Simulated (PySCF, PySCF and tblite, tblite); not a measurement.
# C₉H₁₁Cl: telling isomers apart by computed NMR, part 3 of 4

PySCF and tblite. Atoms count from 0.

## 9. Shieldings, isomer B, conformer 1: PBE0/6-31G*

Job settings and geometry (Å):

```
{"job": {"xc": "PBE0", "basis": "6-31G*", "kind": "nmr", "pop": false}, "charge": 0, "multiplicity": 1}
C      3.039337     0.265909     0.098033
C      1.788751     0.035324     0.452012
C      0.658334    -0.110567    -0.512249
C     -0.190860    -1.382778    -0.284396
C     -1.622003    -0.827918    -0.094333
C     -1.612924    -0.100340     1.227604
C     -0.887849     0.998023     1.043439
Cl    -0.443674     2.187817     2.190241
C     -0.407091     1.021046    -0.384938
C     -1.604383     0.354639    -1.070535
H      3.828284     0.369872     0.822901
H      3.328217     0.360851    -0.936407
H      1.525303    -0.055373     1.497104
H      1.054413    -0.091496    -1.530678
H     -0.146859    -2.044525    -1.148558
H      0.139785    -1.940434     0.590940
H     -2.409755    -1.566834    -0.216338
H     -2.054487    -0.465397     2.134809
H     -0.074060     1.986096    -0.755729
H     -1.408251     0.064908    -2.101279
H     -2.509151     0.958120    -1.022114
```

The program printed:

```text
coarse grid: 18224 points
cycle   1  E = -809.1632561707  dE =  1.675e+00  |g| = 4.510e-01  |ddm| = 4.386e+00
cycle   2  E = -809.1556547475  dE =  7.601e-03  |g| = 5.002e-01  |ddm| = 1.027e+00
cycle   3  E = -809.2171450263  dE = -6.149e-02  |g| = 1.078e-01  |ddm| = 6.030e-01
cycle   4  E = -809.2199175897  dE = -2.773e-03  |g| = 3.772e-02  |ddm| = 1.536e-01
cycle   5  E = -809.2202536368  dE = -3.360e-04  |g| = 1.150e-02  |ddm| = 4.783e-02
cycle   6  E = -809.2202836871  dE = -3.005e-05  |g| = 3.567e-03  |ddm| = 1.806e-02
cycle   7  E = -809.2202867941  dE = -3.107e-06  |g| = 9.278e-04  |ddm| = 4.185e-03
final grid: 171712 points
cycle   8  E = -809.1323882808  dE = -5.371e-05  |g| = 9.354e-03  |ddm| = 4.324e-02
cycle   9  E = -809.1323777498  dE =  1.053e-05  |g| = 1.157e-02  |ddm| = 2.523e-02
cycle  10  E = -809.1324120102  dE = -3.426e-05  |g| = 1.319e-03  |ddm| = 1.538e-02
cycle  11  E = -809.1324124211  dE = -4.108e-07  |g| = 3.749e-04  |ddm| = 1.906e-03
cycle  12  E = -809.1324124524  dE = -3.127e-08  |g| = 1.425e-04  |ddm| = 4.405e-04
cycle  13  E = -809.1324124574  dE = -5.032e-09  |g| = 3.488e-05  |ddm| = 1.727e-04
cycle  14  E = -809.1324124577  dE = -2.910e-10  |g| = 1.232e-05  |ddm| = 5.088e-05
converged SCF energy = -809.1324124577

GIAO shielding tensors (ppm)
atom      isotropic    diamagn.    paramagn.     s11        s22        s33       span
  0 C       85.938     257.092    -171.154    -12.499    102.292    168.020    180.520
  1 C       59.692     253.506    -193.814    -50.485     70.533    159.027    209.512
  2 C      151.406     244.195     -92.789    137.845    147.068    169.304     31.460
  3 C      162.376     248.086     -85.710    147.641    163.260    176.226     28.585
  4 C      152.940     248.683     -95.743    144.911    153.325    160.583     15.672
  5 C       69.167     257.474    -188.307    -20.220     66.372    161.349    181.569
  6 C       58.549     258.049    -199.500    -31.324     78.105    128.866    160.190
  7 Cl     780.138    1146.133    -365.995    573.909    780.659    985.846    411.937
  8 C      141.025     246.538    -105.513    133.166    142.736    147.174     14.008
  9 C      146.587     250.684    -104.098    124.888    147.889    166.983     42.095
 10 H       27.406      29.264      -1.858     24.176     26.136     31.908      7.732
 11 H       27.204      31.855      -4.651     23.495     26.149     31.968      8.473
 12 H       26.552      31.079      -4.527     22.563     25.473     31.620      9.056
 13 H       29.548      32.910      -3.362     25.970     27.773     34.901      8.931
 14 H       30.270      31.323      -1.053     25.667     28.078     37.065     11.398
 15 H       31.272      31.578      -0.306     27.389     28.838     37.589     10.200
 16 H       29.626      30.457      -0.831     25.546     26.695     36.638     11.092
 17 H       26.439      30.397      -3.958     25.008     25.826     28.485      3.478
 18 H       29.808      30.911      -1.103     26.641     28.395     34.387      7.745
 19 H       31.051      31.662      -0.610     26.630     27.651     38.873     12.242
 20 H       30.571      30.946      -0.375     26.995     27.579     37.139     10.144
```

It took 29 s on 1 thread of Arm Neoverse V2, shared host.

Key values: HOMO -6.52 eV, LUMO 0.45 eV; dipole 1.92 D.

## 10. Shieldings, isomer B, conformer 2: PBE0/6-31G*

Job settings and geometry (Å):

```
{"job": {"xc": "PBE0", "basis": "6-31G*", "kind": "nmr", "pop": false}, "charge": 0, "multiplicity": 1}
C      2.510397     1.291522     0.227587
C      1.337415     1.313865    -0.376443
C      0.533683     0.115751    -0.784763
C      0.646992    -1.125019     0.127905
C     -0.821727    -1.403484     0.525011
C     -1.224126    -0.257906     1.421002
C     -1.323598     0.810453     0.637634
Cl    -1.661142     2.426849     1.081703
C     -0.995311     0.399099    -0.776621
C     -1.553330    -1.026555    -0.768610
H      3.033877     2.199548     0.473218
H      3.004820     0.373796     0.499674
H      0.893864     2.263753    -0.645654
H      0.822776    -0.147107    -1.808893
H      1.069146    -1.976231    -0.404823
H      1.254689    -0.929821     1.009033
H     -0.997629    -2.397537     0.928059
H     -1.323051    -0.316008     2.487762
H     -1.332764     1.075734    -1.556696
H     -1.247193    -1.617498    -1.630065
H     -2.636708    -1.056261    -0.666493
```

The program printed:

```text
coarse grid: 18224 points
cycle   1  E = -809.1591815392  dE =  1.686e+00  |g| = 4.585e-01  |ddm| = 4.381e+00
cycle   2  E = -809.1464415100  dE =  1.274e-02  |g| = 5.263e-01  |ddm| = 1.059e+00
cycle   3  E = -809.2144392831  dE = -6.800e-02  |g| = 1.100e-01  |ddm| = 6.355e-01
cycle   4  E = -809.2173185880  dE = -2.879e-03  |g| = 4.070e-02  |ddm| = 1.604e-01
cycle   5  E = -809.2177044359  dE = -3.858e-04  |g| = 1.258e-02  |ddm| = 5.156e-02
cycle   6  E = -809.2177409729  dE = -3.654e-05  |g| = 3.734e-03  |ddm| = 1.939e-02
cycle   7  E = -809.2177444586  dE = -3.486e-06  |g| = 9.242e-04  |ddm| = 4.434e-03
final grid: 171712 points
cycle   8  E = -809.1294146890  dE = -5.081e-05  |g| = 9.614e-03  |ddm| = 3.610e-02
cycle   9  E = -809.1294026236  dE =  1.207e-05  |g| = 1.206e-02  |ddm| = 2.577e-02
cycle  10  E = -809.1294396416  dE = -3.702e-05  |g| = 1.219e-03  |ddm| = 1.548e-02
cycle  11  E = -809.1294399918  dE = -3.502e-07  |g| = 3.485e-04  |ddm| = 1.772e-03
cycle  12  E = -809.1294400172  dE = -2.548e-08  |g| = 1.481e-04  |ddm| = 4.544e-04
cycle  13  E = -809.1294400227  dE = -5.494e-09  |g| = 3.678e-05  |ddm| = 1.853e-04
cycle  14  E = -809.1294400231  dE = -3.420e-10  |g| = 8.631e-06  |ddm| = 4.778e-05
converged SCF energy = -809.1294400231

GIAO shielding tensors (ppm)
atom      isotropic    diamagn.    paramagn.     s11        s22        s33       span
  0 C       84.532     257.388    -172.856    -16.790     93.988    176.399    193.189
  1 C       60.363     252.673    -192.310    -47.939     64.341    164.686    212.624
  2 C      155.123     244.655     -89.531    141.115    150.661    173.593     32.478
  3 C      163.146     248.769     -85.623    149.633    164.437    175.369     25.736
  4 C      153.150     248.284     -95.133    145.235    153.102    161.114     15.879
  5 C       69.931     257.380    -187.449    -19.939     67.348    162.382    182.321
  6 C       59.289     258.072    -198.783    -30.135     78.932    129.070    159.205
  7 Cl     780.478    1146.367    -365.889    574.990    778.216    988.228    413.238
  8 C      142.933     247.910    -104.977    133.528    143.309    151.962     18.433
  9 C      147.605     250.737    -103.132    126.772    148.434    167.610     40.838
 10 H       27.130      28.885      -1.756     24.252     25.894     31.243      6.991
 11 H       27.371      32.600      -5.228     23.616     25.656     32.843      9.227
 12 H       25.862      30.127      -4.265     23.050     24.004     30.531      7.482
 13 H       29.392      31.006      -1.614     25.924     26.749     35.504      9.580
 14 H       30.246      31.960      -1.714     25.988     27.577     37.173     11.185
 15 H       30.941      33.388      -2.446     26.576     28.967     37.280     10.704
 16 H       29.607      30.688      -1.081     25.479     26.706     36.636     11.157
 17 H       26.560      30.665      -4.105     25.158     25.817     28.706      3.547
 18 H       29.761      31.071      -1.310     26.427     28.092     34.764      8.338
 19 H       31.092      31.608      -0.516     26.791     27.637     38.847     12.056
 20 H       30.648      30.958      -0.309     26.922     27.830     37.194     10.272
```

Wall time 29 s (1 thread of Arm Neoverse V2, shared host).

Key values: HOMO -6.55 eV, LUMO 0.45 eV; dipole 1.90 D.

## 11. The ensemble, isomer B: properties at PBE0/6-31G*

Job settings and geometry (Å):

```
{"job": {"study": "conf", "smiles": "C=C[C@H]1C[C@H]2C=C(Cl)[C@@H]1C2", "search": {"seed": 8950, "n_embed": 60, "ff_keep": 14, "window": 2.5, "nmax": 6, "temps": [250, 298.15, 350], "t_ref": 298.15, "order": 0.001}, "level": {"nmr": {"xc": "PBE0", "basis": "6-31G*"}}, "kind": "conf"}, "charge": 0, "multiplicity": 1}
C      3.039337     0.265909     0.098033
C      1.788751     0.035324     0.452012
C      0.658334    -0.110567    -0.512249
C     -0.190860    -1.382778    -0.284396
C     -1.622003    -0.827918    -0.094333
C     -1.612924    -0.100340     1.227604
C     -0.887849     0.998023     1.043439
Cl    -0.443674     2.187817     2.190241
C     -0.407091     1.021046    -0.384938
C     -1.604383     0.354639    -1.070535
H      3.828284     0.369872     0.822901
H      3.328217     0.360851    -0.936407
H      1.525303    -0.055373     1.497104
H      1.054413    -0.091496    -1.530678
H     -0.146859    -2.044525    -1.148558
H      0.139785    -1.940434     0.590940
H     -2.409755    -1.566834    -0.216338
H     -2.054487    -0.465397     2.134809
H     -0.074060     1.986096    -0.755729
H     -1.408251     0.064908    -2.101279
H     -2.509151     0.958120    -1.022114
```

The program printed:

```text
conformer  sym    E(xTB)   E(DFT)   G(298.15 K)  weight  dipole/D
    1     C1      0.000    0.000    0.000   0.9350    1.918
    2     C1      1.213    1.695    1.579   0.0650    1.899

mean shielding (ppm) by class
class atoms           250 K   298.15 K      350 K
  0 C  0             85.882     85.846     85.805
  1 C  1             59.718     59.736     59.755
  2 C  2            151.552    151.647    151.757
  3 C  3            162.406    162.426    162.449
  4 C  4            152.948    152.953     152.96
  5 C  5             69.197     69.217     69.239
  6 C  6             58.578     58.597     58.619
  7 Cl 7            780.152    780.161    780.171
  8 C  8            141.101    141.149    141.206
  9 C  9            146.627    146.653    146.683
 10 H  10            27.395     27.388      27.38
 11 H  11            27.211     27.215      27.22
 12 H  12            26.525     26.507     26.487
 13 H  13            29.542     29.538     29.533
 14 H  14            30.269     30.268     30.268
 15 H  15            31.259      31.25      31.24
 16 H  16            29.626     29.625     29.624
 17 H  17            26.444     26.447     26.451
 18 H  18            29.806     29.804     29.803
 19 H  19            31.053     31.054     31.055
 20 H  20            30.574     30.576     30.578
```

The search (ETKDG and KDG, MMFF94s, GFN2-xTB) embedded 60 structures, kept 3 distinct ones after the force field and 2 after xTB; 2 were carried on (window 2.5 kcal/mol at the search's own energies). Energies: PBE0/6-31G* with D3(BJ).

The conformers at 298 K:

```
no.  group  mirror pair  ΔE xTB  ΔE DFT    ΔG  weight (%)  μ (D)  C0–C1–C2–C3 (°)     A, B, C (GHz)
  1     C1           no    0.00    0.00  0.00        93.5   1.92              129  1.38, 1.22, 0.78
  2     C1           no    1.21    1.70  1.58         6.5   1.90               33  1.46, 1.20, 0.82
```

Energies in kcal/mol. ΔG holds xTB vibrations and rotation, symmetry numbers and mirror pairs.

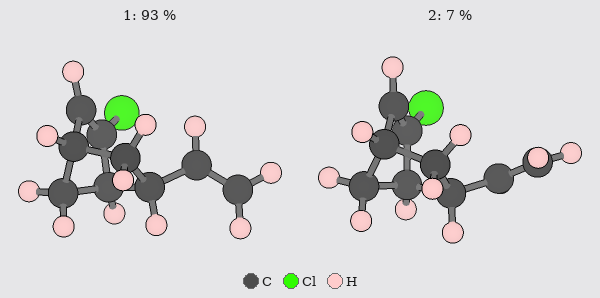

The conformers with their weights.

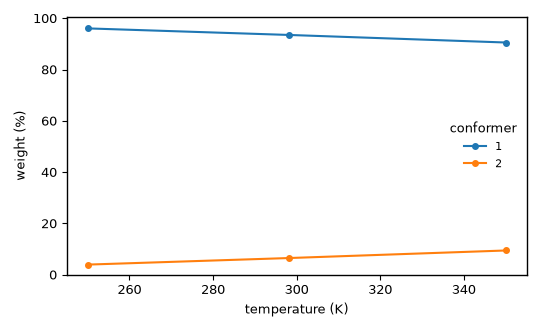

Weights against temperature.

How the weights hang on the way they are made:

```csv
scheme,1,2,mean μ (D)
DFT free energy,94,6,1.92
"DFT energy, symmetry counted",95,5,1.92
DFT energy alone,95,5,1.92
"xTB energy, symmetry counted",89,11,1.92
xTB free energy,86,14,1.92
lowest conformer only,100,0,1.92
equal weights,50,50,1.91
conformers found from three starts alone,100,0,1.92
```

Shifts against references run at the same level (¹³C TMS 196.4, ¹H TMS 32.41 ppm of shielding), by class of atoms, at 298 K:

```csv
atoms,environment,no. 1,no. 2,average
C6,fully substituted alkene carbon,137.8,137.1,137.8
C1,alkene CH,136.7,136.0,136.7
C5,alkene CH,127.2,126.5,127.2
C0,terminal =CH2 carbon,110.5,111.9,110.5
C8,allylic sp3 CH,55.4,53.5,55.2
C9,sp3 CH2 in a ring,49.8,48.8,49.7
C2,allylic sp3 CH,45.0,41.3,44.7
C4,allylic sp3 CH,43.4,43.2,43.4
C3,sp3 CH2 in a ring,34.0,33.2,34.0
H17,hydrogen on an alkene CH,5.97,5.85,5.96
H12,hydrogen on an alkene CH,5.86,6.55,5.90
H11,hydrogen on a terminal =CH2 carbon,5.21,5.04,5.20
H10,hydrogen on a terminal =CH2 carbon,5.01,5.28,5.02
H13,hydrogen on an allylic sp3 CH,2.86,3.02,2.87
H16,hydrogen on an allylic sp3 CH,2.79,2.80,2.79
H18,hydrogen on an allylic sp3 CH,2.60,2.65,2.61
H14,hydrogen on an sp3 CH2 in a ring,2.14,2.17,2.14
H20,hydrogen on an sp3 CH2 in a ring,1.84,1.76,1.84
H19,hydrogen on an sp3 CH2 in a ring,1.36,1.32,1.36
H15,hydrogen on an sp3 CH2 in a ring,1.14,1.47,1.16
Cl7,chlorine bonded to C,780 (σ),780 (σ),780 (σ)
```

Effective distances for nuclear Overhauser effects, ⟨r⁻⁶⟩^(−1/6) over all pairs of two classes (Å): H14···H15 1.77; H19···H20 1.78; H10···H11 1.83; H13···H14 2.32; H11···H13 2.42; H10···H12 2.44; H13···H18 2.49; H14···H16 2.49.

## 12. Shieldings, isomer A, conformer 1: X3LYP/cc-pVDZ

Job settings and geometry (Å):

```
{"job": {"xc": "X3LYP", "basis": "cc-pVDZ", "grid": 3, "kind": "nmr", "pop": false}, "charge": 0, "multiplicity": 1}
C      3.114717    -0.012754     0.233852
C      1.924831    -0.320119    -0.257786
C      0.633507     0.081142     0.390579
C     -0.280900    -1.130751     0.709650
C     -1.585771    -0.803723    -0.059996
C     -2.177615     0.419323     0.612639
C     -1.383185     1.442289     0.298690
Cl    -1.461508     3.064161     0.829042
C     -0.260703     0.924843    -0.573817
C     -1.014252    -0.172502    -1.340259
H      4.031239    -0.314181    -0.255252
H      3.233729     0.553086     1.149279
H      1.839768    -0.890180    -1.179272
H      0.845731     0.657993     1.297988
H      0.154769    -2.061750     0.339618
H     -0.458765    -1.231595     1.781392
H     -2.258527    -1.652920    -0.181356
H     -3.034084     0.405340     1.267625
H      0.281293     1.671494    -1.152665
H     -0.365013    -0.842790    -1.905953
H     -1.788182     0.230538    -1.995389
```

The program printed:

```text
coarse grid: 18224 points
cycle   1  E = -809.4276153260  dE =  1.585e+00  |g| = 4.657e-01  |ddm| = 8.966e+00
cycle   2  E = -809.4025760511  dE =  2.504e-02  |g| = 5.744e-01  |ddm| = 2.057e+00
cycle   3  E = -809.4859035574  dE = -8.333e-02  |g| = 1.178e-01  |ddm| = 1.080e+00
cycle   4  E = -809.4891489345  dE = -3.245e-03  |g| = 4.385e-02  |ddm| = 2.480e-01
cycle   5  E = -809.4896081453  dE = -4.592e-04  |g| = 1.378e-02  |ddm| = 7.985e-02
cycle   6  E = -809.4896514836  dE = -4.334e-05  |g| = 3.811e-03  |ddm| = 2.860e-02
cycle   7  E = -809.4896550390  dE = -3.555e-06  |g| = 9.762e-04  |ddm| = 7.415e-03
final grid: 253832 points
cycle   8  E = -809.5257247207  dE = -4.095e-05  |g| = 7.360e-03  |ddm| = 7.315e-02
cycle   9  E = -809.5257140939  dE =  1.063e-05  |g| = 9.794e-03  |ddm| = 3.152e-02
cycle  10  E = -809.5257392231  dE = -2.513e-05  |g| = 9.733e-04  |ddm| = 1.832e-02
cycle  11  E = -809.5257394570  dE = -2.339e-07  |g| = 2.416e-04  |ddm| = 2.025e-03
cycle  12  E = -809.5257394713  dE = -1.423e-08  |g| = 8.447e-05  |ddm| = 4.961e-04
cycle  13  E = -809.5257394728  dE = -1.538e-09  |g| = 3.510e-05  |ddm| = 1.617e-04
cycle  14  E = -809.5257394731  dE = -3.133e-10  |g| = 7.144e-06  |ddm| = 5.869e-05
converged SCF energy = -809.5257394731

GIAO shielding tensors (ppm)
atom      isotropic    diamagn.    paramagn.     s11        s22        s33       span
  0 C       82.254     252.652    -170.398    -17.640     98.561    165.841    183.481
  1 C       52.349     253.364    -201.015    -61.662     63.761    154.947    216.608
  2 C      144.713     245.805    -101.091    129.300    144.408    160.432     31.132
  3 C      156.505     248.034     -91.529    140.223    157.546    171.747     31.524
  4 C      146.865     247.435    -100.571    140.753    145.738    154.104     13.352
  5 C       63.002     252.629    -189.627    -27.774     61.170    155.609    183.383
  6 C       44.796     252.002    -207.206    -49.560     63.160    120.789    170.349
  7 Cl     791.807    1147.450    -355.643    616.996    770.295    988.130    371.134
  8 C      134.508     245.275    -110.767    128.570    135.911    139.044     10.474
  9 C      146.438     248.880    -102.442    124.947    150.104    164.263     39.316
 10 H       26.736      27.924      -1.187     23.702     25.577     30.931      7.229
 11 H       26.429      32.980      -6.551     22.649     25.662     30.975      8.326
 12 H       25.773      33.059      -7.286     22.059     24.654     30.605      8.546
 13 H       29.444      35.080      -5.635     25.833     28.438     34.063      8.231
 14 H       30.284      32.218      -1.934     26.139     28.510     36.203     10.064
 15 H       30.135      31.556      -1.420     26.316     27.556     36.534     10.218
 16 H       28.932      30.312      -1.380     25.027     26.296     35.473     10.446
 17 H       25.798      30.849      -5.051     24.294     25.279     27.820      3.526
 18 H       29.364      32.263      -2.899     26.020     28.797     33.275      7.255
 19 H       30.217      32.957      -2.740     25.293     27.983     37.375     12.081
 20 H       30.057      29.765       0.291     26.657     27.269     36.243      9.587
```

It took 49 s on 1 thread of Arm Neoverse V2, shared host.

This run: HOMO -6.39 eV, LUMO 0.21 eV; dipole 1.59 D.

## 13. Single-point energy, isomer A, conformer 1: B97-D/cc-pVDZ

Changed since step 12:

```diff
@@ -1,2 +1,2 @@
-{"job": {"xc": "X3LYP", "basis": "cc-pVDZ", "grid": 3, "kind": "nmr", "pop": false}, "charge": 0, "multiplicity": 1}
+{"job": {"xc": "B97-D", "basis": "cc-pVDZ", "kind": "sp"}, "charge": 0, "multiplicity": 1}
 C      3.114717    -0.012754     0.233852
```

The program printed:

```text
coarse grid: 18224 points
cycle   1  E = -809.3698771718  dE =  1.215e+00  |g| = 5.772e-01  |ddm| = 9.284e+00
cycle   2  E = -809.2480481576  dE =  1.218e-01  |g| = 8.959e-01  |ddm| = 2.988e+00
cycle   3  E = -809.4559705742  dE = -2.079e-01  |g| = 2.077e-01  |ddm| = 1.758e+00
cycle   4  E = -809.4670407611  dE = -1.107e-02  |g| = 6.997e-02  |ddm| = 4.306e-01
cycle   5  E = -809.4682466706  dE = -1.206e-03  |g| = 2.396e-02  |ddm| = 1.312e-01
cycle   6  E = -809.4683785402  dE = -1.319e-04  |g| = 7.124e-03  |ddm| = 4.746e-02
cycle   7  E = -809.4683899405  dE = -1.140e-05  |g| = 3.154e-03  |ddm| = 1.545e-02
cycle   8  E = -809.4683925563  dE = -2.616e-06  |g| = 8.923e-04  |ddm| = 5.481e-03
final grid: 171712 points
cycle   9  E = -809.4781319494  dE = -9.598e-05  |g| = 8.035e-03  |ddm| = 1.179e-01
cycle  10  E = -809.4780901663  dE =  4.178e-05  |g| = 1.445e-02  |ddm| = 4.431e-02
cycle  11  E = -809.4781487089  dE = -5.854e-05  |g| = 2.204e-03  |ddm| = 2.847e-02
cycle  12  E = -809.4781498640  dE = -1.155e-06  |g| = 7.311e-04  |ddm| = 4.233e-03
cycle  13  E = -809.4781499971  dE = -1.331e-07  |g| = 1.737e-04  |ddm| = 1.318e-03
cycle  14  E = -809.4781500055  dE = -8.457e-09  |g| = 4.505e-05  |ddm| = 3.864e-04
cycle  15  E = -809.4781500061  dE = -5.380e-10  |g| = 1.225e-05  |ddm| = 9.749e-05
converged SCF energy = -809.4781500061
```

It took 39 s on 1 thread of Arm Neoverse V2, shared host.

This run: HOMO -5.43 eV, LUMO -0.61 eV; dipole 1.57 D.

(Part 3 of 4 ends here.)
